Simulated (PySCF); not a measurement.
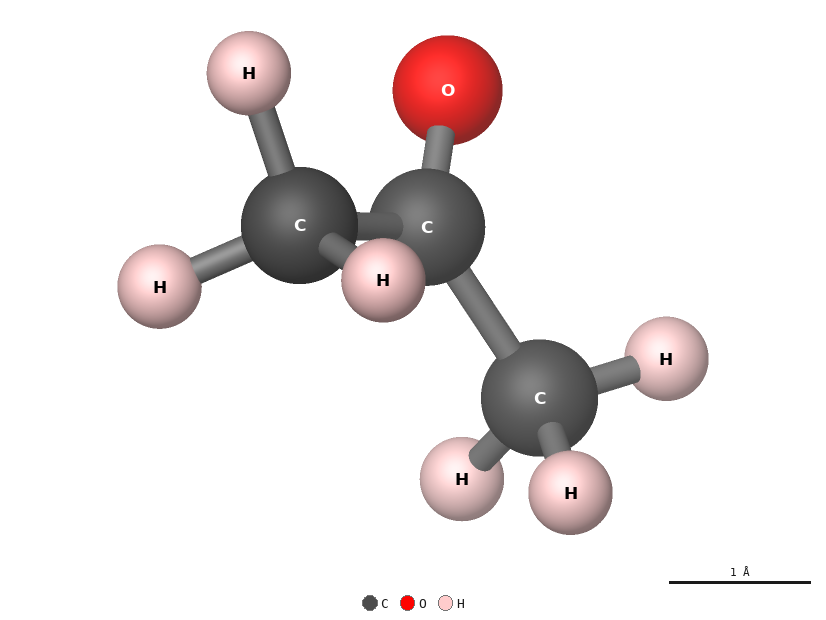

A ball-and-stick model of a molecule.

Geometry: a frame of a GFN2-xTB molecular-dynamics simulation, not a minimum.

> What is the molecular formula?

C3H6O, 10 atoms: 3 carbon, 6 hydrogen and 1 oxygen.

> Count the bonded pairs by element.

6 C–H, 2 C–C, 1 C–O.

> Describe its rings.

It has no ring.

> Write the SMILES.

CC(C)=O

Run time: the PBE0/pcSseg-1 NMR shielding run behind this (10 atoms in its input) took 7.9 s of wall time on one thread of Arm Neoverse N1, with a peak memory of 0.48 GiB. The host was shared with other jobs, which can slow a run.
